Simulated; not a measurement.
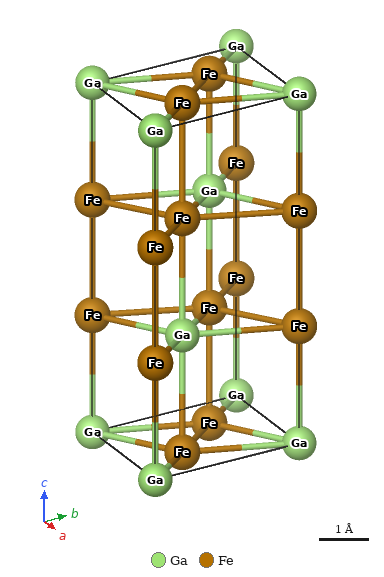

Ball-and-stick drawing of the structure, looking slightly off an axis. The lines enclose the conventional unit cell; boundary atoms appear with their images. Cell: a = 4.37 Å, b = 4.37 Å, c = 7.41 Å, α = 90.00°, β = 90.00°, γ = 120.00°.

The initial geometry was a random cell made by a generator, so it need not be a real form of the compound. Earlier steps of the study, as a rule a relaxation of our own, may have changed the cell and positions, so they can lie some per cent off the listed ones. The program was used for an electronic-structure calculation on it.

> In words:

The structure is one of GaFe2. The atoms follow space group R-3m (No. 166); the Bravais lattice is rhombohedral (trigonal R). In the cell are 3 Ga, 6 Fe, which makes 3 formula units. The coordination shell of Ga holds eight Fe at about 2.5 Å. The neighbours of Fe are four Ga and four Fe (about 2.5 Å to Ga, 2.4 to 2.5 Å to Fe). The bonds build a three-dimensional framework.

The calculation used DFT PBE, scalar-relativistic, plane waves, PAW, with plane-wave cutoff 420 eV, k-points about 0.16 Å⁻¹ apart, Gaussian smearing of 0.1 eV, collinear spins.

> Which atoms carry magnetic moments in this run, and how do they order?

The state reached is ferromagnetic. Sizes: Fe 2.4 μB; net moment 4.8 μB in the run's cell of 3 atoms.

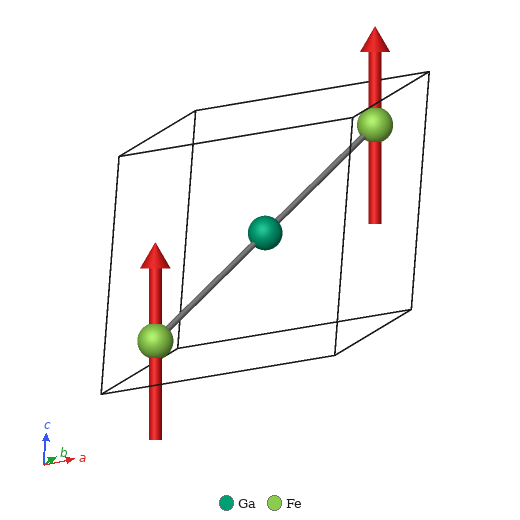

Site moments above 0.25 μB as arrows, small induced ones on non-metal atoms left out (red along the largest or up, blue against, purple across). The run's cell of 3 atoms is drawn, so axes and origin can differ from the first picture.

> Classify it as metallic or gapped, with the value.

A metal: bands cross the Fermi level.

> What charge does Bader's analysis assign to each element?

Ga -0.03 e; Fe +0.02 e.

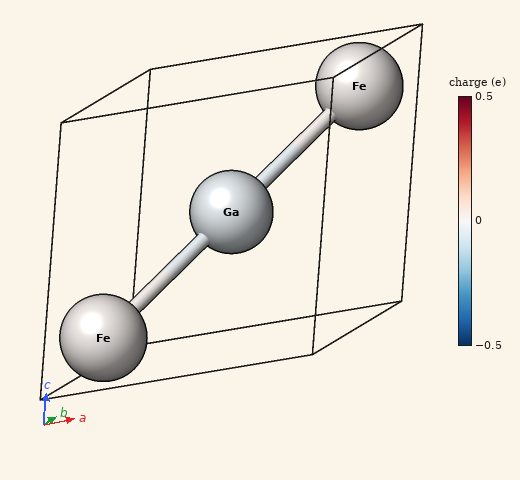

The atoms coloured by those charges. The run's cell of 3 atoms is drawn, so axes and origin can differ from the first picture.

> Is this the relaxed geometry?

Yes. All forces vanish to within 0.01 eV/Å. The pressure is 0.0 GPa, close to zero.

Cost: the run behind this (3 atoms in its input, 2 SCF iterations) needed 3 min on one thread of Intel Xeon at 2.5 GHz (Skylake/Cascade Lake), with a peak memory of 0.62 GiB. Command: `dft run input.yaml --threads 1 --pin off --max-ram 2560MiB --backend cpu --events-out ev --progress --plain --runs-dir out`. The host was shared, and the program was a development build.
